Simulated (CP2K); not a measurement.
**GaClF (SMILES [F][Ga][Cl]) at PM6**

Aim: the vertical doublet–quartet gap of GaClF at PM6, from 2 runs. 

The results are computed with CP2K 2026.2.

1 further run of the same task is left out (set aside as unsound or not needed).

## Step 1: The system as given

GaClF: 3 atoms, total charge 0, spin state doublet. As SMILES, `[F][Ga][Cl]`. Geometry: relaxed at PBE0-D4/def2-TZVP.

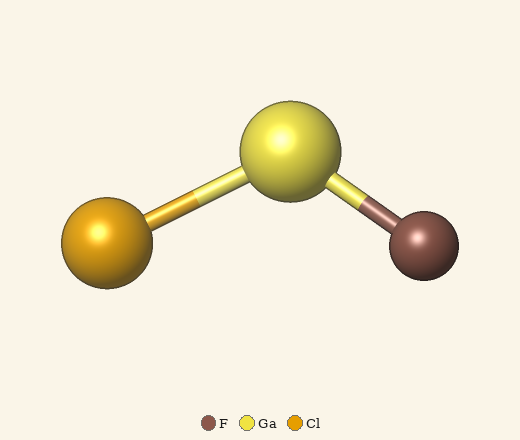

The structure, seen from a chosen angle (fluorine brown, gallium yellow, chlorine amber).

## Step 2: Energy and gradient at PM6

molecule.inp

```
&global
    project_name molecule
    run_type ENERGY_FORCE
    print_level MEDIUM
&end global

&force_eval
    method Quickstep
    &dft
        charge 0
        multiplicity 2
        lsd T
        &qs
            method PM6
            eps_default 1.0E-10
            &se
                &coulomb
                    cutoff [angstrom] 50
                    rc_range [angstrom] 0
                &end coulomb
                &exchange
                    cutoff [angstrom] 50
                    rc_range [angstrom] 0
                &end exchange
            &end se
        &end qs
        # isolated system
        &poisson
            periodic NONE
            poisson_solver ANALYTIC
        &end poisson
        &scf
            scf_guess ATOMIC
            eps_scf 1.0E-07
            max_scf 150
            &diagonalization
                algorithm STANDARD
            &end diagonalization
            &mixing
                method DIRECT_P_MIXING
                alpha 0.4
            &end mixing
        &end scf
        &print
            &moments
                periodic F
                reference COM
                max_moment 1
            &end moments
            &mo ON
                energies T
                occupation_numbers T
                ndigits 6
                &each
                    qs_scf 0
                &end each
                add_last NUMERIC
            &end mo
            &hirshfeld OFF
            &end hirshfeld
        &end print
    &end dft
    &subsys
        # box in angstrom
        &cell
            abc [angstrom] 12.8 11.7 11.4
            periodic NONE
        &end cell
        &coord
            F     -1.421100     0.295900    -0.754800
            Ga     0.066400     0.649600     0.112200
            Cl     1.343900    -1.010300     0.629300
        &end coord
        &topology
            &center_coordinates
            &end center_coordinates
        &end topology
    &end subsys
    # extra output
    &print
        &forces ON
        &end forces
    &end print
&end force_eval
```

The run is started by

```bash
$ OMP_NUM_THREADS=1 cp2k.psmp molecule.inp > molecule.out
```

The log of the run:

```text
CP2K| version string:                                       CP2K version 2026.2
[...]
 GLOBAL| Method name                                                        CP2K
[...]
 GLOBAL| Run type                                                   ENERGY_FORCE
[...]
                             - Atoms:                                          3
[...]
                             - Spherical basis functions:                     17
[...]
 Number of electrons:                                                          9
[...]
     1 P_Mix/Diag. 0.40E+00    0.0     0.61340151       -27.1642753380 -2.72E+01
[...]
    23 DIIS/Diag.  0.62E-07    0.0     0.00000007       -28.9019027659 -1.21E-13
  *** SCF run converged in    23 steps ***
  Core-core repulsion energy [eV]:                            462.46394942581776
  Core Hamiltonian energy [eV]:                             -1295.04861850842281
  Two-electron integral energy [eV]:                           92.24779746810027
  Electronic energy [eV]:                                   -1248.92471977437253
  Total energy [eV]:                                         -786.46077034855477
  Atomic reference energy [eV]:                               783.16586333903911
  Heat of formation [kcal/mol]:                               -75.98236671466452
[...]
 SE_DIPOLE| Moment [Debye]         -0.95235205      -1.60803586      -0.71514827
 SE_DIPOLE| Derivative [a.u.]       0.00000000       0.00000000       0.00000000
 ENERGY| Total FORCE_EVAL ( QS ) energy [hartree]            -28.901902765928853
 FORCES| Atomic forces [hartree/bohr]
 FORCES|   Atom     x               y               z               |f|
 FORCES|      1  6.40693714E-03  2.98723851E-03  3.90391577E-03   8.07545638E-03
 FORCES|      2 -8.39691434E-05 -1.29072449E-02 -1.54199432E-03   1.29992987E-02
 FORCES|      3 -6.32296799E-03  9.92000634E-03 -2.36192145E-03   1.19985467E-02
 FORCES| Sum    -5.55111512E-17  0.00000000E+00  5.55111512E-17
 FORCES| Total atomic force                                       7.85046229E-17
[...]
```

It took 0.94 s on 1 thread of Intel Xeon 6975P-C (Granite Rapids), shared host; peak memory 0.18 GiB.

## Step 3: The quartet at the same level

calc.inp

```
&GLOBAL
   PROJECT calc
   RUN_TYPE ENERGY_FORCE
   PRINT_LEVEL MEDIUM
&END
&FORCE_EVAL
   METHOD Quickstep
   &DFT
      MULTIPLICITY 4
      UNRESTRICTED_KOHN_SHAM T
      &QS
         METHOD PM6
         EPS_DEFAULT 1.0E-10
         &SE
            &COULOMB
               CUTOFF [angstrom] 50
               RC_RANGE [angstrom] 0
            &END
            &EXCHANGE
               CUTOFF [angstrom] 50
               RC_RANGE [angstrom] 0
            &END
         &END
      &END
      &POISSON
         PERIODIC NONE
         POISSON_SOLVER ANALYTIC
      &END
      &SCF
         SCF_GUESS ATOMIC
         EPS_SCF 1.0E-07
         MAX_SCF 80
         &DIAGONALIZATION
            ALGORITHM STANDARD
         &END
         &MIXING
            METHOD DIRECT_P_MIXING
            ALPHA 0.4
         &END
      &END
      &PRINT
         &MOMENTS
            PERIODIC F
            REFERENCE COM
            MAX_MOMENT 1
         &END
         &MO ON
            ENERGIES T
            OCCUPATION_NUMBERS T
            NDIGITS 6
            &EACH
               QS_SCF 0
            &END
            ADD_LAST NUMERIC
         &END
         &HIRSHFELD OFF
         &END
      &END
   &END
   &SUBSYS
      &CELL
         ABC 12.8 11.7 11.4
         PERIODIC NONE
      &END
      &COORD
         F     -1.421100     0.295900    -0.754800
         Ga     0.066400     0.649600     0.112200
         Cl     1.343900    -1.010300     0.629300
      &END
      &TOPOLOGY
         &CENTER_COORDINATES
         &END
      &END
   &END
   &PRINT
      &FORCES ON
      &END
   &END
&END
```

The run is started by

```bash
$ OMP_NUM_THREADS=1 cp2k.psmp calc.inp > calc.out
```

The log of the run:

```text
CP2K| version string:                                       CP2K version 2026.2
[...]
 GLOBAL| Method name                                                        CP2K
[...]
 GLOBAL| Run type                                                   ENERGY_FORCE
[...]
                             - Atoms:                                          3
[...]
                             - Spherical basis functions:                     17
[...]
 Number of electrons:                                                         10
[...]
     1 P_Mix/Diag. 0.40E+00    0.0     0.61340151       -27.1642753380 -2.72E+01
[...]
    26 DIIS/Diag.  0.88E-07    0.0     0.00000006       -28.7273589527 -8.88E-14
  *** SCF run converged in    26 steps ***
  Core-core repulsion energy [eV]:                            462.46394942581776
  Core Hamiltonian energy [eV]:                             -1263.93010507006215
  Two-electron integral energy [eV]:                           39.50992799615842
  Electronic energy [eV]:                                   -1244.17514107198303
  Total energy [eV]:                                         -781.71119164616516
  Atomic reference energy [eV]:                               783.16586333903911
  Heat of formation [kcal/mol]:                                33.54552881103460
[...]
 SE_DIPOLE| Moment [Debye]         -4.34059183       3.08433172      -2.05303538
 SE_DIPOLE| Derivative [a.u.]       0.00000000       0.00000000       0.00000000
 ENERGY| Total FORCE_EVAL ( QS ) energy [hartree]            -28.727358952669377
 FORCES| Atomic forces [hartree/bohr]
 FORCES|   Atom     x               y               z               |f|
 FORCES|      1  3.95510900E-03 -6.37093650E-04  2.12249741E-03   4.53362667E-03
 FORCES|      2 -2.23719959E-02  2.64036079E-02 -9.36438813E-03   3.58517569E-02
 FORCES|      3  1.84168869E-02 -2.57665143E-02  7.24189072E-03   3.24890745E-02
 FORCES| Sum    -2.77555756E-16  2.77555756E-17  1.11022302E-16
 FORCES| Total atomic force                                       3.00222453E-16
[...]
```

Wall time 0.99 s (1 thread of Intel Xeon 6975P-C (Granite Rapids), shared host); peak memory 0.18 GiB.

## Step 4: Summary of results

Level: PM6.

| quantity | value |
| --- | --- |
| doublet: total energy | -28.90190 Eh |
| doublet: dipole moment | 2.00 D |
| doublet: HOMO energy (highest over α and β) | -10.59 eV |
| doublet: heat of formation at this unrelaxed shape | -76.0 kcal/mol |
| doublet: largest force on an atom | 0.668 eV/Å |
| quartet: total energy | -28.72736 Eh |
| quartet: dipole moment | 5.71 D |
| quartet: HOMO energy (highest over α and β) | -6.84 eV |
| quartet: heat of formation at this unrelaxed shape | 33.5 kcal/mol |
| quartet: largest force on an atom | 1.844 eV/Å |
| vertical energy of the quartet above the doublet | 4.750 eV |

At this shape the quartet lies 4.75 eV (458 kJ/mol) above the doublet. The largest force (doublet) is 0.67 eV/Å: the shape isn't a stationary point for this species at this level.
